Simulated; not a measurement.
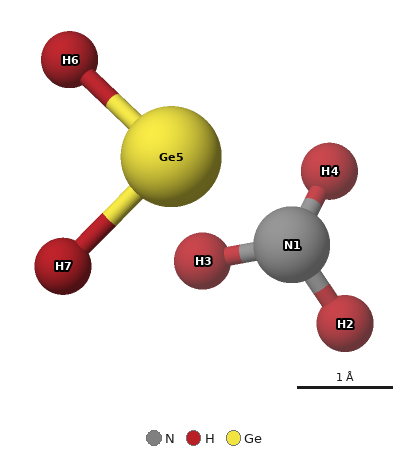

*The structure as given in the input (ball-and-stick view, seen at a tilt; atoms are numbered from 1 in the order of the input). Sticks mark near contacts.*

Bond lengths as drawn: Ge–H 1.63 Å and H–N 1.01 Å.

**Run report: GeNH5, single-point calculation**

The run: single-point calculation of GeNH5, SMILES N.[GeH2]. Method and program: wB97X-V/def2-SVPD, RKS.

**Input file**
```yaml
crystal:
  periodic: [false, false, false]
  atoms:
    - {symbol: "N", position_ang: [0.848950, 0.022930, 0.148880]}
    - {symbol: H, position_ang: [1.352100, -0.482440, 0.866360]}
    - {symbol: H, position_ang: [0.763910, -0.560030, -0.672160]}
    - {symbol: H, position_ang: [1.355690, 0.864430, -0.094330]}
    - {symbol: Ge, position_ang: [-3.215030, 0.495140, 0.499180]}
    - {symbol: H, position_ang: [-3.235090, 0.905910, -1.075700]}
    - {symbol: H, position_ang: [-3.391950, -1.047730, 0.009880]}
basis:
  gaussian:
    orbitals: def2-SVPD
hamiltonian:
  xc: {name: wB97X-V}
```

Machine: 1 thread of Intel Xeon @ 2.70GHz, 189 GiB of memory available, shared host.

Run as:
```bash
dft run input.yaml --threads 1 --pin off --max-ram 2610MiB --events-out events.jsonl --progress --plain --runs-dir runs
```

**The program's output**
```
Functional definition: wB97X-V
  name "wB97X-V"
  parameter omega = 0.3/bohr
  parameter cx = 0.167
  parameter cx1 = 0.603
  parameter cx2 = 1.194
  parameter css0 = 0.556
  parameter css1 = -0.257
  parameter cos0 = 1.219
  parameter cos1 = -1.850
  parameter b = 6.0
  parameter c = 0.01
  exchange = spin_sum(e_x_unif_sr(omega)*poly(b97_u_x, 1 - cx, cx1, cx2)) + cx*exact_x_sr(omega) + exact_x_lr(omega)
  correlation = spin_sum(e_c_pw_same_spin*poly(b97_u_same, css0, css1))
      + integral(e_c_pw_opposite_spin*poly(b97_u_opposite, cos0, cos1)) + vv10(b, c)
929 factors; their error is unknown
339 factors; integrals over basis functions are off by at most 8.7e-6 eV
mean field evaluation 1: about -58071.2197 eV, gradient 3.8e1 eV
mean field evaluation 2: about -58071.9181 eV, gradient 3.5e1 eV
mean field evaluation 4: about -58074.1828 eV, gradient 3.4e-1 eV
mean field evaluation 8: about -58074.2890 eV, gradient 1.7e-1 eV
mean field evaluation 16: about -58074.2891 eV, gradient 3.1e-5 eV
mean field -58074.28912094 eV, -2134.1907610275 hartree, gradient 3.1e-5 eV, S^2 0.000000; 0 other end points of the search recorded, 0 dependent functions left out
reference -58074.28911899 eV, -2134.1907609557 hartree; 22, 22 occupied and 76, 76 virtual orbitals, 929 factors
Total energy: -58074.28911899 eV, -2134.1907609557 hartree
```

**Results in brief**

- outcome: converged
- total energy: −2134.190761 hartree
- basis functions: 98
- SCF solution under orbital rotations: stable
- wall time: 5.7 s
- peak memory: 0.24 GiB
